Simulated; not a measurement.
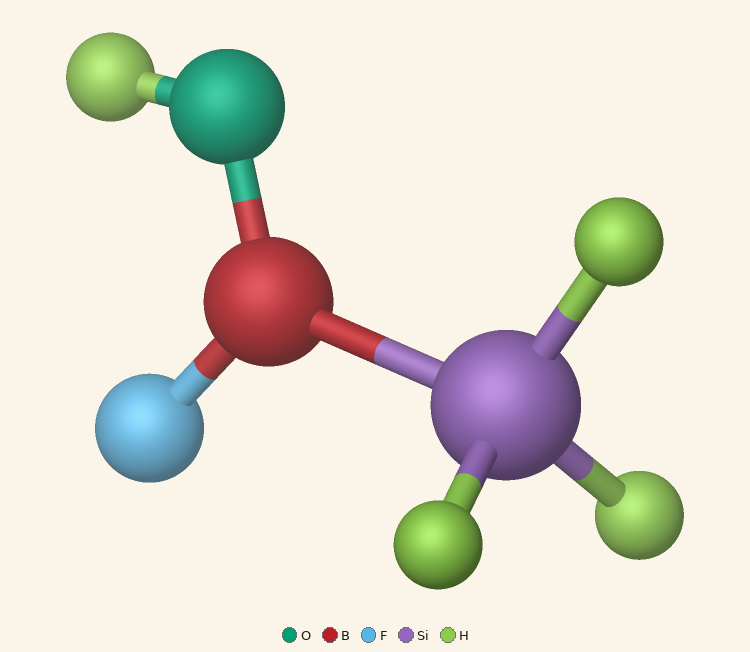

Computed geometry: PBE0-D4/def2-TZVP optimisation. No frequency run is at hand to confirm it as a minimum. Level of theory: RKS PBE0-D4/def2-TZVPP.

Predict the main results.

The species is BFH₄OSi.
- HOMO energy (Kohn–Sham orbital): −8.76 eV
- LUMO energy (Kohn–Sham orbital): −0.57 eV
- HOMO–LUMO gap: 8.19 eV
- dispersion correction: −10.0 kJ/mol

Timing: the PBE0-D4/def2-TZVPP run behind this (8 atoms in its input) needed 2.7 s of wall time on 2 threads of Arm Neoverse V2. The host was shared with other jobs. The program was a development build.
